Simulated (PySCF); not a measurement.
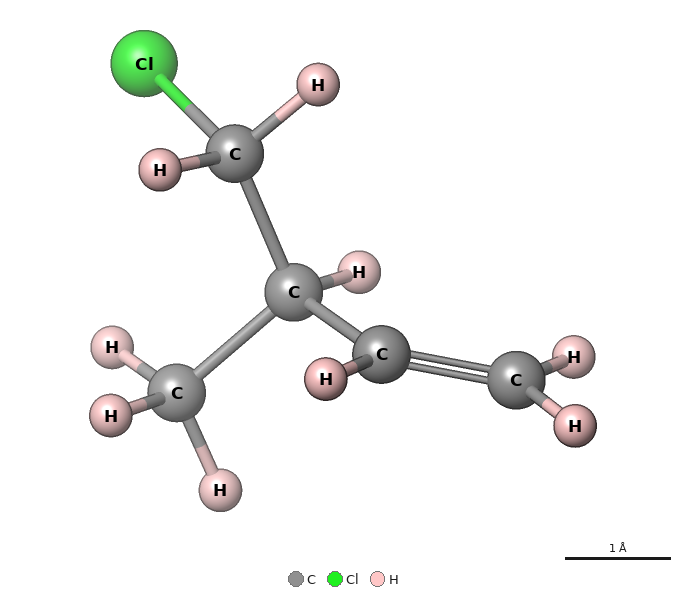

Depth is shown by fading: the farther an atom, the more it takes the colour of the background. The geometry was computed by an optimisation with GFN2-xTB. No frequency run is at hand to confirm it as a minimum. Masses are those of the most abundant isotopes; constants are for the rigid equilibrium geometry.

Question: Classify the rotor and give the rotational constants (MHz).

Answer: An asymmetric top (C1): A = 5866, B = 1423, C = 1246 MHz. Ray's parameter κ is −0.92, close to the prolate limit.

Run time: the TDDFT CAM-B3LYP/def2-SVPD run behind this (15 atoms in its input) took 44 s of wall time on one thread of Arm Neoverse V1, with a peak memory of 0.9 GiB. The host was shared with other jobs, which can slow a run.
